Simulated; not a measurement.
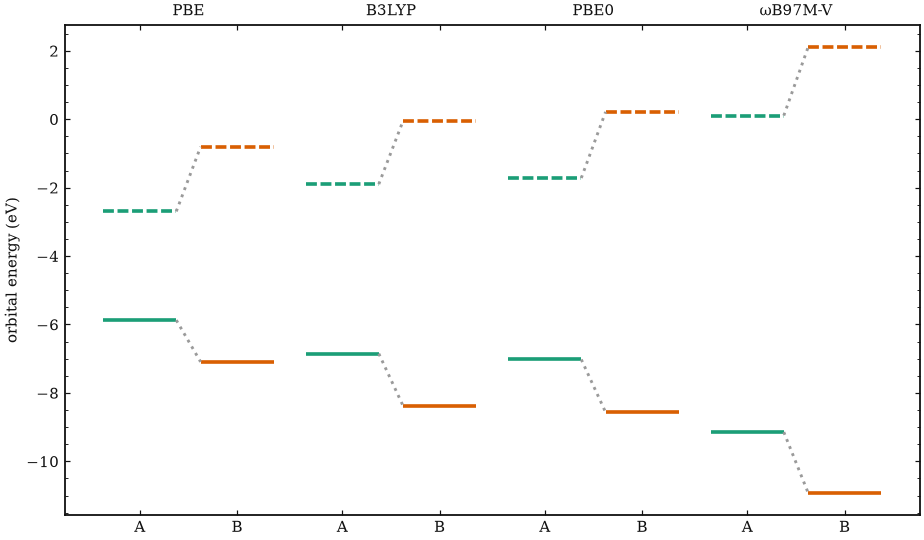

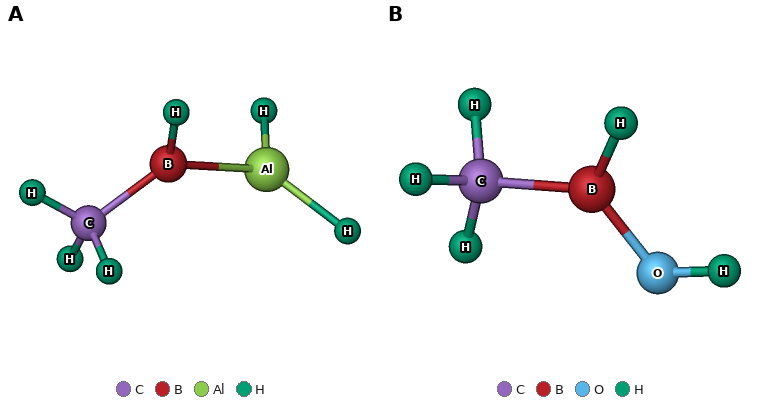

One change: A, CH₆AlB (SMILES C[BH][AlH2]), becomes B, CH₅BO (SMILES CBO). AlH₂ on B is replaced by OH. HOMO (solid) and LUMO (dashed) computed in def2-TZVPP at PBE0-D4/def2-TZVP geometries, both minima by their frequencies, gas phase. Empty levels above zero depend strongly on the basis.

What does the change do to HOMO and LUMO?

PBE: the HOMO falls by 1.22 eV, the LUMO rises by 1.89 eV, and the separation goes from 3.18 to 6.29 eV. B3LYP: the HOMO falls by 1.53 eV, the LUMO rises by 1.85 eV, and the separation goes from 4.95 to 8.33 eV. PBE0: the HOMO falls by 1.54 eV, the LUMO rises by 1.93 eV, and the separation goes from 5.30 to 8.78 eV. ωB97M-V: the HOMO falls by 1.77 eV, the LUMO rises by 2.00 eV, and the separation goes from 9.25 to 13.02 eV.

Do the functionals agree on the effect?

They agree on the direction for both levels; the HOMO shift lies between −1.77 and −1.22 eV and the LUMO shift between 1.85 and 2.00 eV, while the separations themselves differ by up to 6.7 eV between functionals.
